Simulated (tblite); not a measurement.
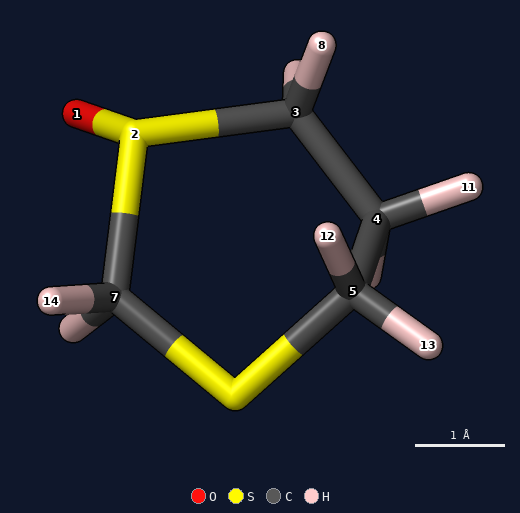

Figure 1. The structure as given in the input (stick view, seen at a tilt; atoms are numbered from 1 in the order of the input).

## Saddle-point search, with input and output: C4H8OS2

System: C4H8OS2.
Method: GFN2-xTB saddle search (eigenvector following) and harmonic vibrations, gas phase (tblite 0.8.0).

### Input file
```
{"job": {"xc": "GFN2-xTB", "basis": "xTB", "kind": "saddle"}, "charge": 0, "multiplicity": 1}
O      1.374977    -2.392673    -0.448814
S      1.070009    -1.314617     0.485157
C     -0.788757    -1.083371     0.363930
C     -1.319311     0.208161    -0.225974
C     -0.592660     1.423649     0.330091
S      0.914744     1.737160    -0.637681
C      1.825719     0.192349    -0.340548
H     -1.119513    -1.192314     1.398172
H     -1.116794    -1.950687    -0.207584
H     -1.215409     0.202813    -1.313652
H     -2.385124     0.278655     0.008815
H     -0.321619     1.296430     1.379069
H     -1.184320     2.330041     0.216044
H      2.676338     0.432634     0.297396
H      2.181720    -0.168227    -1.304422
```

The first line tells a small driver script what to run in tblite; the rest is the geometry in Å.

Command:
```bash
OMP_NUM_THREADS=1 python <driver script> task.json out
```

### Output
```
step      E/eV     max force
  0    -630.37346   0.1068
  1    -630.37253   0.1031
  2    -630.37325   0.2499
  3    -630.37287   0.0602
  4    -630.37379   0.0808
  5    -630.37652   0.0753
  6    -630.38022   0.0515
  7    -630.38312   0.1534
  8    -630.38192   0.0158
  9    -630.38382   0.0512
 10    -630.38275   0.0108
 11    -630.38383   0.0117
 12    -630.38482   0.0207
 13    -630.38575   0.0229
 14    -630.38665   0.0234
 15    -630.38752   0.0229
 16    -630.38873   0.0235
 17    -630.38994   0.0457
 18    -630.39124   0.0501
 19    -630.39264   0.0515
 20    -630.39419   0.0507
 21    -630.39663   0.0484
 22    -630.40032   0.1518
 23    -630.39814   0.0237
 24    -630.40044   0.0498
 25    -630.39901   0.0161
 26    -630.40034   0.0149
 27    -630.40231   0.0340
 28    -630.40110   0.0145
 29    -630.40222   0.0158
 30    -630.40337   0.0180
 31    -630.40455   0.0154
 32    -630.40629   0.0252
 33    -630.40809   0.0283
 34    -630.40995   0.0293
 35    -630.41187   0.0293
 36    -630.41381   0.0210
 37    -630.41661   0.0407
 38    -630.41944   0.0457
 39    -630.42225   0.0457
 40    -630.42602   0.0655
 41    -630.42959   0.0437
 42    -630.43343   0.1203
 43    -630.43141   0.0197
 44    -630.43359   0.0399
 45    -630.43537   0.0399
 46    -630.43666   0.0210
 47    -630.43726   0.0717
 48    -630.43710   0.0073
 49    -630.43737   0.0222
 50    -630.43726   0.0046
 51    -630.43738   0.0033
lowest wavenumbers (cm-1): -150.2 73.8 227.6 254.4 283.0 338.5
```

### Trajectory as extended XYZ (Å, eV, eV/Å), 12 frames, from step=0 to step=51
```
15
Properties=species:S:1:pos:R:3:forces:R:3 step=0 energy=-630.37346
O     1.3750   -2.3927   -0.4488   -0.0060  -0.0070  -0.0090
S     1.0700   -1.3146    0.4852    0.0080   0.0510   0.0710
C    -0.7888   -1.0834    0.3639    0.0280  -0.0330  -0.0460
C    -1.3193    0.2082   -0.2260    0.0030  -0.0210   0.0100
C    -0.5927    1.4236    0.3301   -0.0150  -0.0100  -0.0040
S     0.9147    1.7372   -0.6377    0.0270   0.0380   0.0690
C     1.8257    0.1923   -0.3405   -0.0290  -0.0340  -0.0970
H    -1.1195   -1.1923    1.3982    0.0080   0.0180  -0.0060
H    -1.1168   -1.9507   -0.2076   -0.0120   0.0120   0.0110
H    -1.2154    0.2028   -1.3137   -0.0120   0.0050   0.0170
H    -2.3851    0.2787    0.0088   -0.0010  -0.0080  -0.0200
H    -0.3216    1.2964    1.3791   -0.0210   0.0060  -0.0030
H    -1.1843    2.3300    0.2160    0.0060   0.0040  -0.0020
H     2.6763    0.4326    0.2974    0.0200  -0.0070  -0.0060
H     2.1817   -0.1682   -1.3044   -0.0040  -0.0140   0.0150
15
Properties=species:S:1:pos:R:3:forces:R:3 step=4 energy=-630.37379
O     1.3036   -2.3722   -0.6300   -0.0200   0.0610   0.0490
S     1.0761   -1.3685    0.4062    0.0020  -0.0390  -0.0570
C    -0.7768   -1.0783    0.4009    0.0010  -0.0220   0.0080
C    -1.3092    0.1914   -0.2304    0.0040  -0.0060   0.0010
C    -0.6069    1.4255    0.3144   -0.0040   0.0010   0.0020
S     0.9288    1.7371   -0.6097    0.0030   0.0040   0.0160
C     1.8379    0.1892   -0.3160    0.0060  -0.0140  -0.0070
H    -1.0454   -1.1144    1.4586    0.0140   0.0070  -0.0240
H    -1.1679   -1.9645   -0.0989    0.0080   0.0210   0.0230
H    -1.1896    0.1613   -1.3156    0.0080  -0.0030   0.0030
H    -2.3798    0.2544   -0.0146    0.0030  -0.0030  -0.0100
H    -0.3721    1.3270    1.3753   -0.0110   0.0020  -0.0040
H    -1.1995    2.3255    0.1590    0.0010  -0.0040  -0.0020
H     2.6523    0.4177    0.3731   -0.0050  -0.0100  -0.0110
H     2.2484   -0.1312   -1.2723   -0.0100   0.0040   0.0120
15
Properties=species:S:1:pos:R:3:forces:R:3 step=9 energy=-630.38382
O     1.2094   -2.3289   -0.8041   -0.0100   0.0360   0.0350
S     1.0788   -1.4207    0.3317   -0.0050  -0.0240  -0.0410
C    -0.7522   -1.0654    0.4583   -0.0050  -0.0130   0.0070
C    -1.2690    0.1673   -0.2514    0.0010  -0.0010   0.0010
C    -0.6407    1.4300    0.3157    0.0010   0.0080   0.0030
S     0.9714    1.7718   -0.4593   -0.0070  -0.0190   0.0200
C     1.8379    0.1757   -0.2989    0.0040   0.0020  -0.0060
H    -0.9516   -1.0020    1.5293    0.0090   0.0000  -0.0180
H    -1.2065   -1.9723    0.0594    0.0080   0.0170   0.0130
H    -1.0681    0.1046   -1.3235    0.0020   0.0000   0.0110
H    -2.3541    0.2116   -0.1172    0.0110  -0.0020  -0.0040
H    -0.5097    1.3629    1.3977   -0.0070   0.0020  -0.0230
H    -1.2338    2.3132    0.0822    0.0080  -0.0100   0.0000
H     2.6833    0.3404    0.3701   -0.0060  -0.0020  -0.0080
H     2.2051   -0.0884   -1.2898   -0.0050   0.0050   0.0100
15
Properties=species:S:1:pos:R:3:forces:R:3 step=13 energy=-630.38575
O     1.1805   -2.3136   -0.8519   -0.0060   0.0170   0.0130
S     1.0784   -1.4351    0.3092   -0.0020  -0.0110  -0.0200
C    -0.7442   -1.0623    0.4727    0.0000  -0.0050   0.0040
C    -1.2595    0.1607   -0.2542    0.0020  -0.0010   0.0010
C    -0.6497    1.4315    0.3135    0.0000   0.0040   0.0010
S     0.9828    1.7763   -0.4168   -0.0030  -0.0060   0.0100
C     1.8387    0.1711   -0.2929    0.0010   0.0000  -0.0020
H    -0.9228   -0.9765    1.5452    0.0050   0.0020  -0.0060
H    -1.2140   -1.9720    0.0997    0.0020   0.0060   0.0070
H    -1.0421    0.0897   -1.3224    0.0030  -0.0010   0.0030
H    -2.3464    0.1997   -0.1366    0.0030  -0.0020  -0.0030
H    -0.5496    1.3764    1.3991   -0.0050   0.0020  -0.0090
H    -1.2393    2.3098    0.0546    0.0030  -0.0050  -0.0020
H     2.6898    0.3198    0.3721   -0.0010  -0.0020  -0.0020
H     2.1973   -0.0755   -1.2913   -0.0020   0.0020   0.0030
15
Properties=species:S:1:pos:R:3:forces:R:3 step=18 energy=-630.39124
O     1.0823   -2.2552   -1.0052   -0.0070   0.0330   0.0370
S     1.0741   -1.4792    0.2317   -0.0060  -0.0200  -0.0420
C    -0.7164   -1.0535    0.5166    0.0000  -0.0100   0.0060
C    -1.2328    0.1391   -0.2592    0.0030   0.0000   0.0030
C    -0.6774    1.4356    0.3019    0.0000   0.0090   0.0030
S     1.0167    1.7826   -0.2816   -0.0090  -0.0100   0.0130
C     1.8430    0.1554   -0.2714    0.0010  -0.0020  -0.0040
H    -0.8242   -0.9019    1.5909    0.0070   0.0000  -0.0130
H    -1.2326   -1.9683    0.2255    0.0060   0.0110   0.0090
H    -0.9737    0.0417   -1.3163    0.0020  -0.0010   0.0030
H    -2.3238    0.1613   -0.1838    0.0030  -0.0020  -0.0010
H    -0.6759    1.4233    1.3940   -0.0040   0.0030  -0.0180
H    -1.2489    2.2972   -0.0416    0.0080  -0.0100   0.0000
H     2.7056    0.2547    0.3875   -0.0020  -0.0020  -0.0020
H     2.1839   -0.0328   -1.2889   -0.0010   0.0030   0.0060
15
Properties=species:S:1:pos:R:3:forces:R:3 step=23 energy=-630.39814
O     0.9831   -2.1834   -1.1418   -0.0070   0.0160   0.0080
S     1.0642   -1.5130    0.1521   -0.0040  -0.0080  -0.0220
C    -0.6891   -1.0471    0.5518    0.0020  -0.0030   0.0040
C    -1.2165    0.1187   -0.2577    0.0020  -0.0010   0.0010
C    -0.6983    1.4369    0.2839   -0.0010   0.0030   0.0000
S     1.0392    1.7749   -0.1744   -0.0020  -0.0030   0.0100
C     1.8489    0.1403   -0.2485    0.0010  -0.0020   0.0000
H    -0.7268   -0.8455    1.6218    0.0080   0.0030  -0.0030
H    -1.2404   -1.9616    0.3339    0.0020   0.0040   0.0090
H    -0.9370   -0.0025   -1.3073    0.0020  -0.0030   0.0010
H    -2.3088    0.1272   -0.2026    0.0010  -0.0030  -0.0010
H    -0.7769    1.4674    1.3726   -0.0070   0.0030  -0.0070
H    -1.2453    2.2815   -0.1333    0.0030  -0.0040  -0.0050
H     2.7062    0.2002    0.4216   -0.0010  -0.0040   0.0020
H     2.1975    0.0060   -1.2720    0.0010   0.0030   0.0040
15
Properties=species:S:1:pos:R:3:forces:R:3 step=27 energy=-630.40231
O     0.9368   -2.1463   -1.2014   -0.0070   0.0210   0.0160
S     1.0582   -1.5260    0.1145   -0.0070  -0.0090  -0.0320
C    -0.6764   -1.0446    0.5664    0.0020  -0.0050   0.0060
C    -1.2111    0.1093   -0.2559    0.0020  -0.0010   0.0020
C    -0.7067    1.4367    0.2744   -0.0020   0.0050   0.0000
S     1.0472    1.7690   -0.1302   -0.0040  -0.0060   0.0120
C     1.8518    0.1333   -0.2377    0.0020  -0.0030   0.0000
H    -0.6815   -0.8223    1.6327    0.0100   0.0030  -0.0060
H    -1.2414   -1.9580    0.3813    0.0040   0.0060   0.0110
H    -0.9259   -0.0225   -1.3030    0.0020  -0.0040   0.0020
H    -2.3036    0.1121   -0.2062    0.0010  -0.0030  -0.0010
H    -0.8184    1.4871    1.3596   -0.0070   0.0040  -0.0110
H    -1.2412    2.2733   -0.1744    0.0050  -0.0070  -0.0050
H     2.7031    0.1758    0.4411   -0.0020  -0.0050   0.0020
H     2.2092    0.0230   -1.2612    0.0010   0.0040   0.0060
15
Properties=species:S:1:pos:R:3:forces:R:3 step=32 energy=-630.40629
O     0.8978   -2.1127   -1.2495   -0.0090   0.0170   0.0040
S     1.0523   -1.5352    0.0821   -0.0050  -0.0060  -0.0240
C    -0.6656   -1.0426    0.5776    0.0030  -0.0020   0.0050
C    -1.2078    0.1016   -0.2538    0.0010  -0.0020   0.0020
C    -0.7131    1.4362    0.2658   -0.0020   0.0030  -0.0010
S     1.0523    1.7628   -0.0969   -0.0020  -0.0040   0.0110
C     1.8544    0.1273   -0.2285    0.0020  -0.0030   0.0010
H    -0.6429   -0.8043    1.6399    0.0110   0.0040  -0.0030
H    -1.2407   -1.9547    0.4199    0.0030   0.0040   0.0110
H    -0.9201   -0.0390   -1.2992    0.0020  -0.0040   0.0010
H    -2.3003    0.0996   -0.2064    0.0010  -0.0030   0.0000
H    -0.8501    1.5032    1.3471   -0.0080   0.0040  -0.0080
H    -1.2368    2.2658   -0.2080    0.0040  -0.0050  -0.0070
H     2.6983    0.1556    0.4601   -0.0020  -0.0060   0.0030
H     2.2225    0.0365   -1.2501    0.0030   0.0040   0.0050
15
Properties=species:S:1:pos:R:3:forces:R:3 step=37 energy=-630.41661
O     0.8100   -2.0299   -1.3544   -0.0060   0.0240   0.0190
S     1.0374   -1.5524    0.0063   -0.0100  -0.0060  -0.0390
C    -0.6402   -1.0385    0.6005    0.0030  -0.0050   0.0060
C    -1.2035    0.0839   -0.2475    0.0010  -0.0020   0.0030
C    -0.7267    1.4342    0.2445   -0.0020   0.0050  -0.0010
S     1.0614    1.7460   -0.0257   -0.0050  -0.0060   0.0120
C     1.8604    0.1129   -0.2070    0.0040  -0.0050   0.0000
H    -0.5530   -0.7659    1.6508    0.0120   0.0020  -0.0090
H    -1.2346   -1.9468    0.5051    0.0060   0.0070   0.0120
H    -0.9158   -0.0764   -1.2906    0.0000  -0.0050   0.0020
H    -2.2957    0.0718   -0.1990    0.0010  -0.0040   0.0020
H    -0.9177    1.5407    1.3146   -0.0070   0.0050  -0.0130
H    -1.2234    2.2467   -0.2851    0.0060  -0.0080  -0.0070
H     2.6827    0.1077    0.5077   -0.0050  -0.0080   0.0030
H     2.2589    0.0659   -1.2202    0.0030   0.0040   0.0090
15
Properties=species:S:1:pos:R:3:forces:R:3 step=41 energy=-630.42959
O     0.7062   -1.9128   -1.4772    0.0010   0.0220   0.0300
S     1.0164   -1.5652   -0.0935   -0.0120  -0.0020  -0.0420
C    -0.6062   -1.0343    0.6223    0.0030  -0.0050   0.0050
C    -1.2064    0.0622   -0.2352   -0.0010  -0.0010   0.0040
C    -0.7416    1.4305    0.2134   -0.0030   0.0060  -0.0010
S     1.0677    1.7196    0.0544   -0.0070  -0.0050   0.0090
C     1.8687    0.0931   -0.1785    0.0070  -0.0060  -0.0020
H    -0.4353   -0.7241    1.6514    0.0080   0.0000  -0.0130
H    -1.2158   -1.9369    0.6056    0.0080   0.0080   0.0090
H    -0.9348   -0.1226   -1.2793   -0.0030  -0.0040   0.0030
H    -2.2972    0.0388   -0.1683    0.0010  -0.0030   0.0030
H    -0.9933    1.5924    1.2638   -0.0030   0.0040  -0.0150
H    -1.1993    2.2179   -0.3851    0.0070  -0.0100  -0.0030
H     2.6520    0.0418    0.5770   -0.0090  -0.0070  -0.0010
H     2.3189    0.0997   -1.1710    0.0020   0.0020   0.0130
15
Properties=species:S:1:pos:R:3:forces:R:3 step=46 energy=-630.43666
O     0.6285   -1.7999   -1.5760    0.0040   0.0080   0.0180
S     0.9985   -1.5668   -0.1833   -0.0060   0.0020  -0.0200
C    -0.5752   -1.0327    0.6337    0.0010  -0.0020   0.0010
C    -1.2182    0.0439   -0.2178   -0.0010   0.0000   0.0020
C    -0.7518    1.4267    0.1812   -0.0020   0.0040   0.0000
S     1.0702    1.6933    0.1169   -0.0040  -0.0020   0.0030
C     1.8774    0.0749   -0.1518    0.0050  -0.0030  -0.0020
H    -0.3331   -0.6973    1.6399    0.0020  -0.0010  -0.0070
H    -1.1877   -1.9317    0.6805    0.0040   0.0030   0.0020
H    -0.9813   -0.1628   -1.2669   -0.0020  -0.0010   0.0030
H    -2.3057    0.0147   -0.1134    0.0020  -0.0010   0.0020
H    -1.0501    1.6472    1.2082    0.0010   0.0010  -0.0090
H    -1.1699    2.1859   -0.4795    0.0040  -0.0060   0.0010
H     2.6153   -0.0214    0.6438   -0.0060  -0.0020  -0.0040
H     2.3831    0.1260   -1.1156   -0.0010   0.0000   0.0080
15
Properties=species:S:1:pos:R:3:forces:R:3 step=51 energy=-630.43738
O     0.6050   -1.7579   -1.6084    0.0010   0.0010   0.0030
S     0.9927   -1.5645   -0.2148   -0.0010   0.0010  -0.0030
C    -0.5645   -1.0331    0.6359    0.0000   0.0000   0.0000
C    -1.2245    0.0378   -0.2094    0.0000   0.0000   0.0000
C    -0.7541    1.4253    0.1684    0.0000   0.0010   0.0000
S     1.0707    1.6841    0.1362   -0.0010   0.0000   0.0000
C     1.8810    0.0689   -0.1420    0.0010   0.0000   0.0000
H    -0.2995   -0.6918    1.6340    0.0000   0.0000  -0.0010
H    -1.1752   -1.9318    0.7015    0.0010   0.0000   0.0000
H    -1.0056   -0.1773   -1.2609    0.0000   0.0000   0.0010
H    -2.3100    0.0081   -0.0861    0.0010   0.0000   0.0000
H    -1.0670    1.6695    1.1855    0.0000   0.0000  -0.0020
H    -1.1574    2.1723   -0.5148    0.0010  -0.0010   0.0010
H     2.6002   -0.0440    0.6682   -0.0010   0.0000  -0.0010
H     2.4081    0.1343   -1.0932    0.0000   0.0000   0.0010
```

### Key numbers

```json
{"quantity": "outcome", "value": "converged"}
{"quantity": "total energy", "value": "−630.4374 eV"}
{"quantity": "point group", "value": "C1"}
{"quantity": "hardware", "value": "1 CPU thread, shared host"}
{"quantity": "wall time", "value": "17 s"}
{"quantity": "peak memory", "value": "0.2 GiB"}
```

Hardware used: one thread of Arm Neoverse N1. The machine was shared with other jobs.
